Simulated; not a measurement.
# C2H7BN2: vertical spin-state energies

Which spin state of C2H7BN2 lies lowest at this geometry? Wanted for C2H7BN2: vertical spin-state energies. SMILES: CC1NB1N.

Program: the Python package of the program. Level of theory: r2SCAN0/6-31G*. These are calculated values, not measurements.

### 1 The structure

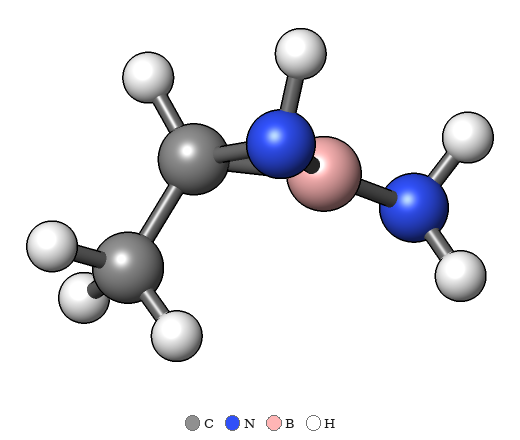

The starting structure, viewed from a chosen angle; carbon grey, nitrogen blue, boron pink, hydrogen white.

No structure file is read: the coordinates are typed or built in the script.

### 2 The script

spin_c2h7bn2.py

```python
"""Vertical spin-state energies of C2H7BN2."""

import warnings

import dft as az
from ase import Atoms


def main() -> None:
    warnings.simplefilter("ignore", az.DeckWarning)

    atoms = Atoms(["C", "C", "N", "B", "N", "H", "H", "H", "H", "H", "H", "H"], positions=[
        (-1.2886, 0.5959, 0.9201),
        (0.0267, 0.7818, 0.2481),
        (0.9927, -0.0277, 0.8538),
        (0.5874, -0.4467, -0.5608),
        (0.5389, -1.3644, -1.7983),
        (-2.128, 0.9141, 0.1718),
        (-1.3777, 1.3483, 1.7666),
        (-1.4797, -0.373, 1.2793),
        (0.3879, 1.8005, -0.0466),
        (1.9687, 0.4003, 0.7359),
        (1.5125, -1.3698, -2.1045),
        (0.3361, -2.3145, -1.4313),
    ])
    c2h7bn2 = az.Crystal.molecule_from_ase(atoms)

    calculation = c2h7bn2.calculation()
    calculation = calculation.basis(gaussian="6-31G*")
    calculation = calculation.functional("R2SCAN0")
    calculation = calculation.scf(lower_state_search="light")
    found = {}
    for unpaired in [0, 2]:
        report = calculation.spin("collinear", total=unpaired).run(threads=1).report
        s = unpaired / 2
        found[unpaired] = report["free_energy_ev"]
        print(f"2S+1 = {unpaired + 1}: E = {found[unpaired]:.5f} eV, <S^2> = {abs(report['mean_field']['state']['spin_squared']):.3f} (pure state {s * (s + 1):.2f})")
    lowest = min(found, key=found.get)
    for unpaired, e in found.items():
        print(f"multiplicity {unpaired + 1}: {(e - found[lowest]):.3f} eV above the lowest")


if __name__ == "__main__":
    main()
```

### 3 What the engine is handed

The package turns the script's settings into the engine's input (first run):

```yaml
crystal:
  periodic: [false, false, false]
  atoms:
    - { symbol: C, position_ang: [-1.2886, 0.5959, 0.9201] }
    - { symbol: C, position_ang: [0.0267, 0.7818, 0.2481] }
    - { symbol: "N", position_ang: [0.9927, -0.0277, 0.8538] }
    - { symbol: B, position_ang: [0.5874, -0.4467, -0.5608] }
    - { symbol: "N", position_ang: [0.5389, -1.3644, -1.7983] }
    - { symbol: H, position_ang: [-2.128, 0.9141, 0.1718] }
    - { symbol: H, position_ang: [-1.3777, 1.3483, 1.7666] }
    - { symbol: H, position_ang: [-1.4797, -0.373, 1.2793] }
    - { symbol: H, position_ang: [0.3879, 1.8005, -0.0466] }
    - { symbol: H, position_ang: [1.9687, 0.4003, 0.7359] }
    - { symbol: H, position_ang: [1.5125, -1.3698, -2.1045] }
    - { symbol: H, position_ang: [0.3361, -2.3145, -1.4313] }
basis:
  gaussian:
    orbitals: "6-31G*"
hamiltonian:
  xc: r2scan0
magnetization:
  spin_polarized: true
  initial_magnetization: 0.0
scf:
  lower_state_search: light
```

### 4 Launch

Started as:

```
python spin_c2h7bn2.py
```

The program printed:

```text
2S+1 = 1: E = -5838.39174 eV, <S^2> = 0.000 (pure state 0.00)
2S+1 = 3: E = -5835.80284 eV, <S^2> = 2.011 (pure state 2.00)
multiplicity 1: 0.000 eV above the lowest
multiplicity 3: 2.589 eV above the lowest
```

Run time: 14 s. Hardware: 1 thread of Arm Neoverse V2, shared host; peak memory 0.34 GiB.

### 5 What changed from run to run

The engine's inputs for the other runs:

Run 2, against run 1:

```diff
@@ -23 +23 @@
-  initial_magnetization: 0.0
+  initial_magnetization: 2.0
```

### 6 The runs side by side

One row for each of the 2 runs:

```csv
run,2S+1,energy from run 1 (eV),<S²>,SCF cycles,CPU time (s)
1,1,0.0000,0.00,17,6.8
2,3,2.5889,2.01,22,7.4
```

### 7 Summary of results

```
        quantity             value
   runs compared                 2
          lowest  run 1 (2S+1 = 1)
next above it by          2.589 eV
```

In order: multiplicity 1 (+0.00 eV) and multiplicity 3 (+2.59 eV), all at the one geometry. These settings explore the input space; basis and method may be short of convergence. The geometry is a force-field or estimated start, not a minimum of this method, and the basis set is short of its limit. All parts are taken at fixed geometry, without zero-point energy.
